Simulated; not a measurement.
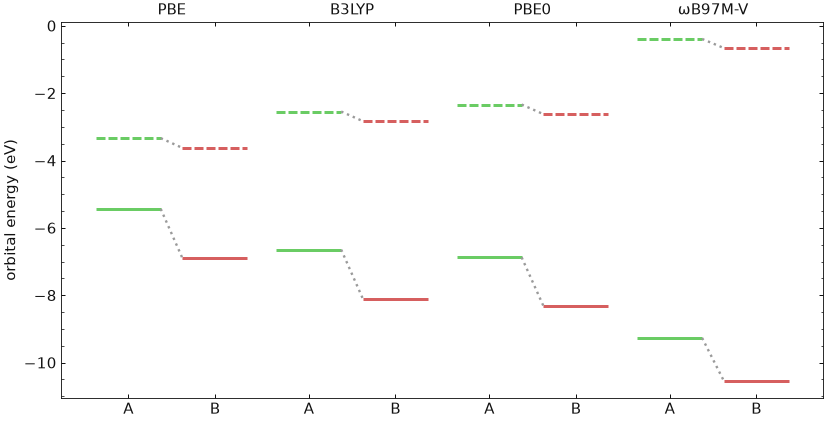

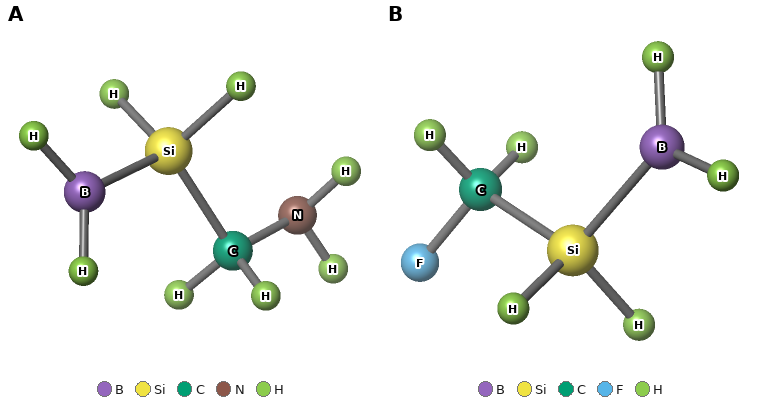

One change: A, CH₈BNSi (SMILES B[SiH2]CN), becomes B, CH₆BFSi (SMILES B[SiH2]CF). NH₂ on C is replaced by F. HOMO (solid) and LUMO (dashed) computed in def2-TZVPP at PBE0-D4/def2-TZVP geometries, both minima by their frequencies, gas phase.

**What does the change do to HOMO and LUMO?**

PBE: the HOMO falls by 1.46 eV, the LUMO falls by 0.29 eV, and the separation goes from 2.10 to 3.27 eV. B3LYP: the HOMO falls by 1.46 eV, the LUMO falls by 0.29 eV, and the separation goes from 4.10 to 5.27 eV. PBE0: the HOMO falls by 1.44 eV, the LUMO falls by 0.28 eV, and the separation goes from 4.54 to 5.69 eV. ωB97M-V: the HOMO falls by 1.27 eV, the LUMO falls by 0.27 eV, and the separation goes from 8.88 to 9.88 eV.

**Do the functionals agree on the effect?**

They agree on the direction for both levels; the HOMO shift lies between −1.46 and −1.27 eV and the LUMO shift between −0.29 and −0.27 eV, while the separations themselves differ by up to 6.8 eV between functionals.

Caveats: one conformer of each flexible molecule.
